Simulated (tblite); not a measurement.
Run report: C₄H₆N₂O, geometry relaxation (part 1 of 4)

The run: geometry relaxation of C₄H₆N₂O. Method and program: GFN2-xTB geometry optimisation, gas phase (tblite 0.8.0).

It belongs to a series of runs on one base structure; here: constitutional isomer.

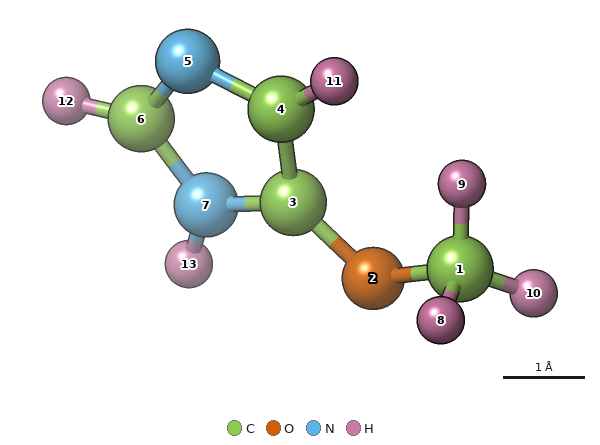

Fig. 1: The starting structure (ball-and-stick view, seen at a tilt; atoms are numbered from 1 in the order of the input). Bond lengths as drawn: C–C 1.39 Å, C–H 1.08 to 1.12 Å, C–N 1.35 to 1.37 Å, C–O 1.36 to 1.42 Å and H–N 1.04 Å.

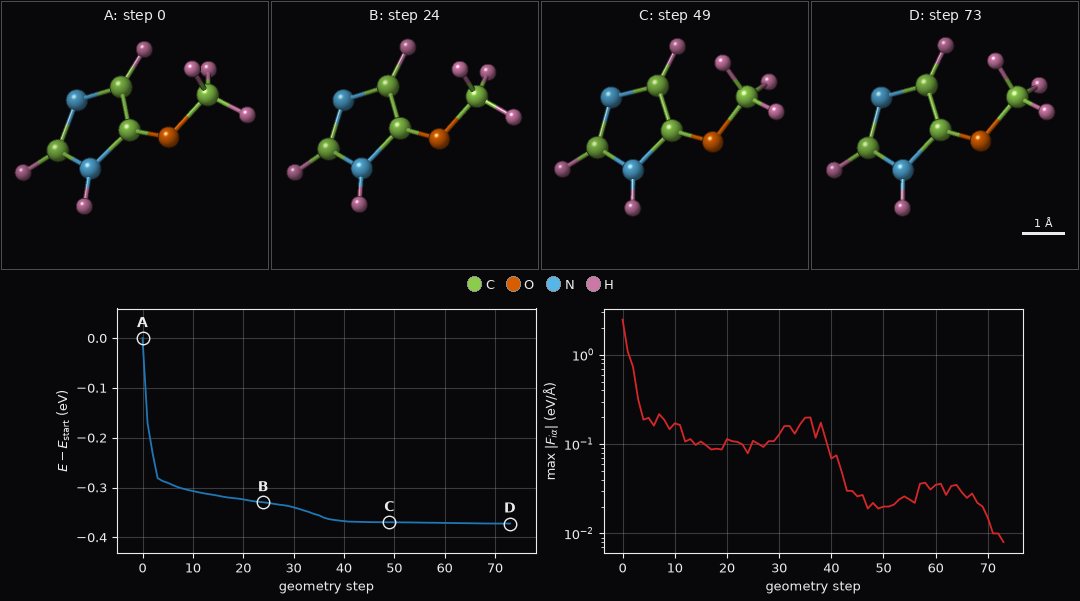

Fig. 2: Frames of the relaxation (ball-and-stick view, seen at a tilt) above the curves, on which the letters mark them (steps are counted from 0).

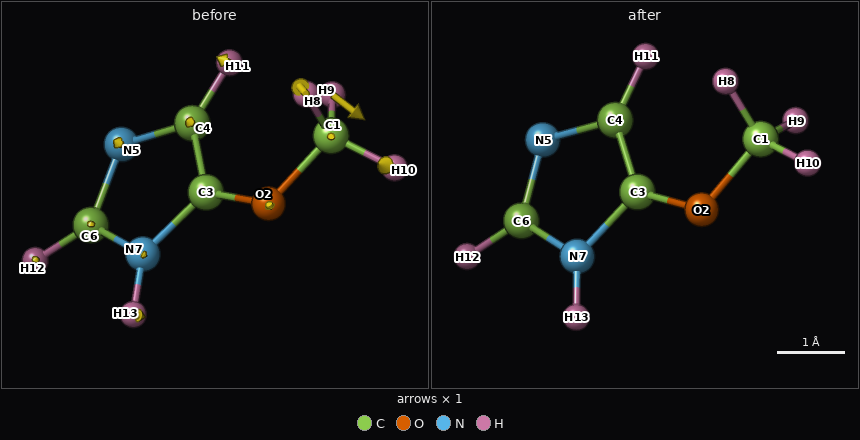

Fig. 3: Before (left) and after (right) the relaxation, at one scale (ball-and-stick view, seen at a tilt). The yellow arrows give the displacements, at true length. H9 moves most after the best rigid fit: 0.64 Å. Largest moves by element: H 0.64 Å, N 0.19 Å, C 0.16 Å, O 0.13 Å. Among the contacts that change: N5–C6 1.350 → 1.297 Å, N7–H13 1.042 → 1.006 Å, C1–H8 1.118 → 1.094 Å, C3–C4 1.391 → 1.368 Å. Among the angles that change: C6–N7–H13 123.1° → 128.6°, N5–C4–H11 125.9° → 120.8°, N5–C6–N7 106.7° → 111.7°. Over 73 geometry steps the energy falls by 0.372 eV. The largest force component goes from 2.5 to 0.008 eV/Å. (Atoms are counted from 1 in the order of the input.)

The input and output of the run follow.

## Input
```
{"job": {"kind": "relax", "xc": "GFN2-xTB", "basis": "xTB"}, "charge": 0, "multiplicity": 1}
C      2.232300     0.240800     0.020900
O      1.184000    -0.669600    -0.255400
C     -0.106500    -0.265800    -0.082400
C     -0.631000     0.963200     0.303100
N     -1.978000     0.844900     0.314800
C     -2.333500    -0.395900    -0.080700
N     -1.184300    -1.071100    -0.322700
H      2.583600     0.046500     1.064400
H      1.795200     1.247600    -0.012400
H      3.003800     0.083400    -0.740800
H     -0.073000     1.840200     0.578100
H     -3.334500    -0.795600    -0.179700
H     -1.162400    -2.068100    -0.624800
```

The first line tells a small driver script what to run in tblite; the rest is the geometry in Å.

Command:
```bash
OMP_NUM_THREADS=1 python <driver script> task.json out
```

## Log
```
step      E/eV     max force
  0    -585.51640    3.008
  1    -585.68712    1.207
  2    -585.74703    0.838
  3    -585.79744    0.449
  4    -585.80333    0.265
  5    -585.80684    0.248
  6    -585.81133    0.192
  7    -585.81543    0.217
  8    -585.81859    0.189
  9    -585.82111    0.151
 10    -585.82341    0.182
 11    -585.82563    0.199
 12    -585.82765    0.133
 13    -585.82937    0.120
 14    -585.83095    0.126
 15    -585.83276    0.134
 16    -585.83480    0.126
 17    -585.83642    0.102
 18    -585.83751    0.093
 19    -585.83862    0.090
 20    -585.84017    0.135
 21    -585.84207    0.140
 22    -585.84377    0.118
 23    -585.84498    0.105
 24    -585.84598    0.115
 25    -585.84727    0.155
 26    -585.84896    0.144
 27    -585.85055    0.128
 28    -585.85181    0.147
 29    -585.85345    0.140
 30    -585.85612    0.204
 31    -585.85884    0.245
 32    -585.86231    0.188
 33    -585.86525    0.141
 34    -585.86919    0.171
 35    -585.87194    0.203
 36    -585.87674    0.211
 37    -585.87977    0.129
 38    -585.88133    0.177
 39    -585.88264    0.140
 40    -585.88384    0.087
 41    -585.88479    0.075
 42    -585.88499    0.050
 43    -585.88526    0.035
 44    -585.88551    0.032
 45    -585.88576    0.029
 46    -585.88588    0.027
 47    -585.88595    0.019
 48    -585.88601    0.022
 49    -585.88606    0.020
 50    -585.88615    0.025
 51    -585.88626    0.027
 52    -585.88635    0.028
 53    -585.88644    0.030
 54    -585.88657    0.033
 55    -585.88673    0.028
 56    -585.88689    0.033
 57    -585.88700    0.041
 58    -585.88709    0.040
 59    -585.88723    0.033
 60    -585.88740    0.036
 61    -585.88756    0.037
 62    -585.88770    0.037
 63    -585.88781    0.037
 64    -585.88792    0.037
 65    -585.88805    0.042
 66    -585.88821    0.039
 67    -585.88837    0.033
 68    -585.88850    0.027
 69    -585.88859    0.022
 70    -585.88865    0.017
 71    -585.88867    0.013
 72    -585.88869    0.011
 73    -585.88870    0.008
```

## Trajectory as extended XYZ (Å, eV, eV/Å), 61 of the 74 frames kept, from step=0 to step=73
```
13
Properties=species:S:1:pos:R:3:forces:R:3 step=0 energy=-585.51640
C     2.2323    0.2408    0.0209   -0.7690   0.1510   0.7000
O     1.1840   -0.6696   -0.2554   -0.3560  -0.9630  -0.4170
C    -0.1065   -0.2658   -0.0824   -0.0380   0.9710   0.2100
C    -0.6310    0.9632    0.3031   -0.0740  -1.5410  -0.2900
N    -1.9780    0.8449    0.3148   -1.5690  -0.6720  -0.3390
C    -2.3335   -0.3959   -0.0807    1.4890   2.4790   0.8280
N    -1.1843   -1.0711   -0.3227    0.4350  -2.0790  -0.6040
H     2.5836    0.0465    1.0644    0.1050   0.1520  -0.7540
H     1.7952    1.2476   -0.0124    0.6220  -0.0360  -0.1580
H     3.0038    0.0834   -0.7408   -0.1380   0.0910   0.3740
H    -0.0730    1.8402    0.5781   -0.5480  -0.0050   0.0400
H    -3.3345   -0.7956   -0.1797    0.5580   0.2960   0.0850
H    -1.1624   -2.0681   -0.6248    0.2830   1.1570   0.3250
13
Properties=species:S:1:pos:R:3:forces:R:3 step=1 energy=-585.68712
C     2.2213    0.2430    0.0309   -0.4110  -0.2960  -0.0140
O     1.1790   -0.6834   -0.2614   -0.3950  -0.2220  -0.1200
C    -0.1070   -0.2519   -0.0794    0.1950  -0.8730  -0.3440
C    -0.6321    0.9412    0.2989   -0.2380   0.2500   0.2300
N    -2.0004    0.8353    0.3100   -0.1860   0.6490   0.0970
C    -2.3123   -0.3605   -0.0689    0.0960  -0.6210  -0.1500
N    -1.1780   -1.1008   -0.3313    0.1540   1.0850   0.3770
H     2.5851    0.0487    1.0536    0.1070   0.0690  -0.3700
H     1.8041    1.2470   -0.0147    0.3850   0.1300  -0.1300
H     3.0018    0.0847   -0.7354   -0.2990   0.1180   0.5130
H    -0.0809    1.8401    0.5786   -0.7220  -0.4060  -0.0870
H    -3.3266   -0.7914   -0.1785    1.0490   0.5750   0.1570
H    -1.1584   -2.0516   -0.6202    0.2650  -0.4580  -0.1590
13
Properties=species:S:1:pos:R:3:forces:R:3 step=2 energy=-585.74703
C     2.2139    0.2397    0.0327   -0.3550  -0.2600  -0.1540
O     1.1730   -0.6889   -0.2640   -0.0720  -0.2060  -0.1070
C    -0.1047   -0.2603   -0.0832   -0.1110  -0.0950  -0.0640
C    -0.6353    0.9400    0.3010   -0.2810  -0.0870   0.0850
N    -2.0071    0.8416    0.3102    0.1780   0.3360   0.0230
C    -2.3069   -0.3614   -0.0685    0.0640  -0.2280  -0.0440
N    -1.1749   -1.0929   -0.3282    0.0760   0.1970   0.1010
H     2.5868    0.0500    1.0468    0.0830   0.0120  -0.1960
H     1.8107    1.2486   -0.0168    0.2840   0.1110  -0.1140
H     2.9976    0.0865   -0.7279   -0.2610   0.0680   0.4170
H    -0.0915    1.8350    0.5777   -0.5620  -0.2240  -0.0290
H    -3.3117   -0.7833   -0.1763    0.7340   0.3910   0.1060
H    -1.1542   -2.0542   -0.6213    0.2220  -0.0160  -0.0240
13
Properties=species:S:1:pos:R:3:forces:R:3 step=4 energy=-585.80333
C     2.1908    0.2278    0.0299   -0.0480  -0.0100  -0.0220
O     1.1641   -0.7036   -0.2718    0.0010   0.0210  -0.0280
C    -0.1067   -0.2652   -0.0869   -0.0830   0.1880   0.0910
C    -0.6478    0.9323    0.3054    0.1320  -0.0960  -0.0320
N    -2.0087    0.8512    0.3085    0.1830   0.0410   0.0220
C    -2.2901   -0.3564   -0.0655   -0.1170  -0.0870  -0.0380
N    -1.1704   -1.0893   -0.3246    0.0650  -0.1610  -0.0260
H     2.5911    0.0510    1.0321   -0.0600  -0.0690   0.0130
H     1.8292    1.2536   -0.0243    0.0320  -0.0050  -0.0860
H     2.9839    0.0897   -0.7049   -0.0120  -0.0860   0.0040
H    -0.1257    1.8235    0.5767   -0.1710   0.1800   0.0920
H    -3.2743   -0.7625   -0.1706   -0.0530   0.0160   0.0040
H    -1.1398   -2.0515   -0.6218    0.1330   0.0680   0.0060
13
Properties=species:S:1:pos:R:3:forces:R:3 step=5 energy=-585.80684
C     2.1879    0.2266    0.0290    0.0270   0.0010   0.0210
O     1.1630   -0.7039   -0.2728   -0.0460   0.0350  -0.0240
C    -0.1076   -0.2631   -0.0858    0.0230  -0.0240   0.0210
C    -0.6462    0.9316    0.3056    0.1050   0.0090  -0.0010
N    -2.0050    0.8511    0.3083    0.0280  -0.0060   0.0130
C    -2.2893   -0.3566   -0.0657   -0.0700  -0.0610  -0.0280
N    -1.1699   -1.0911   -0.3244    0.0680   0.0170   0.0250
H     2.5903    0.0496    1.0314   -0.0820  -0.0600   0.0000
H     1.8313    1.2538   -0.0266    0.0080  -0.0040  -0.0790
H     2.9826    0.0882   -0.7029    0.0050  -0.0950  -0.0250
H    -0.1322    1.8257    0.5783   -0.1160   0.1970   0.0950
H    -3.2734   -0.7609   -0.1701   -0.0800   0.0080   0.0010
H    -1.1359   -2.0506   -0.6219    0.1300  -0.0180  -0.0200
13
Properties=species:S:1:pos:R:3:forces:R:3 step=6 energy=-585.81133
C     2.1850    0.2251    0.0281    0.0860   0.0100   0.0350
O     1.1607   -0.7033   -0.2745   -0.0210   0.0100  -0.0320
C    -0.1080   -0.2614   -0.0840    0.1030  -0.1590  -0.0320
C    -0.6423    0.9318    0.3062    0.0110   0.1050   0.0360
N    -1.9996    0.8494    0.3079   -0.1360   0.0120   0.0190
C    -2.2888   -0.3571   -0.0663   -0.0220  -0.0750  -0.0240
N    -1.1683   -1.0927   -0.3236    0.0440   0.1450   0.0570
H     2.5873    0.0465    1.0307   -0.0950  -0.0410  -0.0010
H     1.8340    1.2541   -0.0314   -0.0100  -0.0090  -0.0630
H     2.9811    0.0841   -0.7012    0.0220  -0.1020  -0.0440
H    -0.1429    1.8330    0.5825   -0.0540   0.1610   0.0810
H    -3.2748   -0.7591   -0.1697   -0.0450   0.0180   0.0030
H    -1.1279   -2.0499   -0.6225    0.1170  -0.0750  -0.0360
13
Properties=species:S:1:pos:R:3:forces:R:3 step=7 energy=-585.81543
C     2.1833    0.2236    0.0273    0.1090   0.0050   0.0130
O     1.1587   -0.7027   -0.2772    0.0360  -0.0210  -0.0420
C    -0.1070   -0.2608   -0.0821    0.0940  -0.1290  -0.0330
C    -0.6383    0.9334    0.3074   -0.0950   0.1260   0.0520
N    -1.9958    0.8477    0.3078   -0.2170   0.0030   0.0140
C    -2.2884   -0.3584   -0.0672    0.0200  -0.0370  -0.0010
N    -1.1661   -1.0935   -0.3221    0.0310   0.1630   0.0540
H     2.5823    0.0422    1.0302   -0.0900  -0.0160   0.0140
H     1.8369    1.2541   -0.0378   -0.0200  -0.0200  -0.0420
H     2.9797    0.0776   -0.7000    0.0420  -0.1000  -0.0500
H    -0.1558    1.8438    0.5887   -0.0060   0.0760   0.0500
H    -3.2770   -0.7568   -0.1691    0.0020   0.0190   0.0010
H    -1.1168   -2.0497   -0.6236    0.0930  -0.0690  -0.0320
13
Properties=species:S:1:pos:R:3:forces:R:3 step=9 energy=-585.82111
C     2.1850    0.2210    0.0252    0.0510  -0.0350  -0.0490
O     1.1589   -0.7031   -0.2835    0.0290   0.0160  -0.0250
C    -0.1036   -0.2591   -0.0787   -0.0230   0.1200   0.0260
C    -0.6384    0.9393    0.3110   -0.1470   0.0170   0.0290
N    -1.9980    0.8455    0.3084   -0.1010  -0.0090   0.0080
C    -2.2873   -0.3613   -0.0681    0.0350   0.0120   0.0250
N    -1.1612   -1.0922   -0.3190    0.0220   0.0240  -0.0030
H     2.5706    0.0352    1.0310   -0.0410   0.0250   0.0350
H     1.8405    1.2526   -0.0496    0.0020  -0.0490  -0.0190
H     2.9803    0.0626   -0.7004    0.0760  -0.0700  -0.0200
H    -0.1759    1.8620    0.6000    0.0160  -0.0870  -0.0070
H    -3.2795   -0.7528   -0.1683    0.0470  -0.0190  -0.0110
H    -1.0958   -2.0492   -0.6258    0.0350   0.0550   0.0120
13
Properties=species:S:1:pos:R:3:forces:R:3 step=10 energy=-585.82341
C     2.1877    0.2192    0.0233    0.0050  -0.0470  -0.0540
O     1.1598   -0.7028   -0.2866   -0.0350   0.0630  -0.0070
C    -0.1024   -0.2558   -0.0769   -0.0500   0.1710   0.0350
C    -0.6426    0.9424    0.3133   -0.0910  -0.0150   0.0160
N    -2.0027    0.8448    0.3090   -0.0040  -0.0080   0.0120
C    -2.2864   -0.3627   -0.0679    0.0030   0.0060   0.0210
N    -1.1584   -1.0903   -0.3177    0.0130  -0.0480  -0.0280
H     2.5647    0.0332    1.0323   -0.0120   0.0380   0.0230
H     1.8417    1.2506   -0.0546    0.0290  -0.0540  -0.0220
H     2.9829    0.0546   -0.7015    0.0780  -0.0510   0.0100
H    -0.1827    1.8670    0.6042    0.0080  -0.1170  -0.0190
H    -3.2792   -0.7517   -0.1684    0.0430  -0.0500  -0.0190
H    -1.0867   -2.0479   -0.6264    0.0130   0.1140   0.0320
13
Properties=species:S:1:pos:R:3:forces:R:3 step=11 energy=-585.82563
C     2.1909    0.2167    0.0208   -0.0320  -0.0450  -0.0370
O     1.1595   -0.7012   -0.2897   -0.0690   0.0870   0.0030
C    -0.1015   -0.2508   -0.0750   -0.1090   0.1640   0.0290
C    -0.6485    0.9458    0.3161   -0.0110  -0.0680  -0.0070
N    -2.0083    0.8443    0.3100    0.0620  -0.0220   0.0150
C    -2.2857   -0.3644   -0.0674   -0.0110   0.0070   0.0150
N    -1.1555   -1.0883   -0.3167    0.0070  -0.0190  -0.0200
H     2.5588    0.0322    1.0339    0.0140   0.0420  -0.0020
H     1.8433    1.2476   -0.0597    0.0590  -0.0440  -0.0320
H     2.9871    0.0461   -0.7025    0.0630  -0.0350   0.0440
H    -0.1885    1.8692    0.6078    0.0100  -0.0840  -0.0110
H    -3.2780   -0.7518   -0.1688    0.0170  -0.0850  -0.0270
H    -1.0780   -2.0449   -0.6265    0.0000   0.1030   0.0290
13
Properties=species:S:1:pos:R:3:forces:R:3 step=12 energy=-585.82765
C     2.1934    0.2135    0.0179   -0.0450  -0.0250  -0.0070
O     1.1579   -0.6980   -0.2927   -0.1030   0.0840   0.0050
C    -0.1024   -0.2441   -0.0731   -0.0540   0.0660  -0.0050
C    -0.6545    0.9482    0.3188    0.0470  -0.0170   0.0020
N    -2.0133    0.8434    0.3112    0.0720  -0.0050   0.0300
C    -2.2848   -0.3659   -0.0666   -0.0560  -0.0100   0.0030
N    -1.1526   -1.0853   -0.3158   -0.0210  -0.0350  -0.0260
H     2.5534    0.0322    1.0352    0.0320   0.0380  -0.0260
H     1.8460    1.2439   -0.0653    0.0840  -0.0160  -0.0440
H     2.9922    0.0373   -0.7025    0.0340  -0.0260   0.0730
H    -0.1936    1.8697    0.6110    0.0140  -0.0370   0.0020
H    -3.2764   -0.7535   -0.1697    0.0030  -0.1070  -0.0310
H    -1.0697   -2.0409   -0.6263   -0.0070   0.0900   0.0250
13
Properties=species:S:1:pos:R:3:forces:R:3 step=13 energy=-585.82937
C     2.1949    0.2103    0.0153   -0.0380   0.0010   0.0180
O     1.1544   -0.6939   -0.2951   -0.0580   0.0390  -0.0090
C    -0.1036   -0.2380   -0.0719   -0.0580  -0.0150  -0.0270
C    -0.6590    0.9507    0.3213    0.0610  -0.0230  -0.0060
N    -2.0167    0.8425    0.3129    0.0330  -0.0060   0.0360
C    -2.2850   -0.3674   -0.0659   -0.0430   0.0020   0.0010
N    -1.1508   -1.0831   -0.3153   -0.0370   0.0510   0.0000
H     2.5493    0.0329    1.0357    0.0360   0.0270  -0.0360
H     1.8500    1.2406   -0.0709    0.0950   0.0230  -0.0540
H     2.9972    0.0292   -0.7010    0.0020  -0.0280   0.0860
H    -0.1978    1.8695    0.6138    0.0350   0.0390   0.0240
H    -3.2748   -0.7569   -0.1711   -0.0200  -0.1140  -0.0300
H    -1.0626   -2.0359   -0.6257   -0.0080   0.0060  -0.0040
13
Properties=species:S:1:pos:R:3:forces:R:3 step=15 energy=-585.83276
C     2.1951    0.2046    0.0115    0.0100   0.0470   0.0340
O     1.1457   -0.6851   -0.3011    0.0550  -0.0580  -0.0350
C    -0.1084   -0.2278   -0.0711    0.0300  -0.1070  -0.0480
C    -0.6643    0.9551    0.3263   -0.0090   0.0420   0.0140
N    -2.0213    0.8404    0.3183   -0.0740   0.0190   0.0430
C    -2.2876   -0.3693   -0.0643   -0.0210   0.0190   0.0100
N    -1.1499   -1.0772   -0.3149   -0.0500   0.0610  -0.0040
H     2.5435    0.0352    1.0348    0.0110   0.0040  -0.0030
H     1.8639    1.2369   -0.0856    0.0800   0.0900  -0.0580
H     3.0058    0.0114   -0.6926   -0.0370  -0.0470   0.0590
H    -0.2050    1.8727    0.6212    0.0440   0.0790   0.0340
H    -3.2730   -0.7698   -0.1752   -0.0130  -0.0660  -0.0090
H    -1.0488   -2.0266   -0.6251   -0.0270  -0.0830  -0.0370
13
Properties=species:S:1:pos:R:3:forces:R:3 step=16 energy=-585.83480
C     2.1951    0.2021    0.0097    0.0320   0.0590   0.0230
O     1.1414   -0.6807   -0.3058    0.0900  -0.0660  -0.0300
C    -0.1113   -0.2226   -0.0715    0.0600  -0.0830  -0.0350
C    -0.6674    0.9585    0.3297   -0.0450   0.0530   0.0220
N    -2.0252    0.8395    0.3231   -0.0870   0.0190   0.0340
C    -2.2904   -0.3700   -0.0629   -0.0050   0.0200   0.0160
N    -1.1507   -1.0731   -0.3152   -0.0280   0.0090  -0.0260
H     2.5401    0.0368    1.0342   -0.0160  -0.0010   0.0310
H     1.8755    1.2368   -0.0970    0.0620   0.0970  -0.0510
H     3.0104   -0.0016   -0.6852   -0.0370  -0.0550   0.0240
H    -0.2088    1.8771    0.6271    0.0200   0.0380   0.0190
H    -3.2723   -0.7803   -0.1782    0.0070  -0.0140   0.0120
H    -1.0406   -2.0220   -0.6255   -0.0530  -0.0750  -0.0380
13
Properties=species:S:1:pos:R:3:forces:R:3 step=17 energy=-585.83642
C     2.1956    0.2010    0.0085    0.0370   0.0530   0.0080
O     1.1392   -0.6778   -0.3104    0.0870  -0.0280  -0.0100
C    -0.1131   -0.2190   -0.0724    0.0320  -0.0150  -0.0080
C    -0.6709    0.9619    0.3329   -0.0510  -0.0070   0.0070
N    -2.0298    0.8392    0.3280   -0.0450  -0.0020   0.0170
C    -2.2933   -0.3703   -0.0614    0.0290   0.0100   0.0160
N    -1.1518   -1.0701   -0.3163   -0.0020  -0.0040  -0.0320
H     2.5371    0.0384    1.0343   -0.0400   0.0050   0.0530
H     1.8867    1.2385   -0.1077    0.0470   0.0750  -0.0410
H     3.0138   -0.0137   -0.6784   -0.0220  -0.0550  -0.0070
H    -0.2114    1.8810    0.6322   -0.0100  -0.0060   0.0040
H    -3.2715   -0.7898   -0.1806    0.0140   0.0300   0.0290
H    -1.0350   -2.0188   -0.6264   -0.0770  -0.0560  -0.0360
13
Properties=species:S:1:pos:R:3:forces:R:3 step=18 energy=-585.83751
C     2.1966    0.2015    0.0081    0.0300   0.0360   0.0010
O     1.1393   -0.6763   -0.3132    0.0420   0.0280   0.0130
C    -0.1138   -0.2171   -0.0732    0.0130   0.0200   0.0040
C    -0.6739    0.9636    0.3348   -0.0210  -0.0290   0.0010
N    -2.0334    0.8390    0.3314    0.0070  -0.0220   0.0040
C    -2.2947   -0.3704   -0.0602    0.0310  -0.0090   0.0090
N    -1.1526   -1.0682   -0.3177    0.0240  -0.0310  -0.0380
H     2.5346    0.0397    1.0353   -0.0530   0.0180   0.0520
H     1.8947    1.2411   -0.1150    0.0390   0.0430  -0.0310
H     3.0156   -0.0220   -0.6742   -0.0020  -0.0460  -0.0200
H    -0.2126    1.8830    0.6353   -0.0370  -0.0450  -0.0090
H    -3.2707   -0.7955   -0.1816    0.0150   0.0520   0.0380
H    -1.0335   -2.0178   -0.6276   -0.0890  -0.0140  -0.0250
```

Timing: the GFN2-xTB geometry optimisation behind this (13 atoms in its input) took 0.92 s (wall time) on one thread of Intel Xeon at 2.5 GHz, with a peak memory of 0.18 GiB. The host was shared with other jobs.
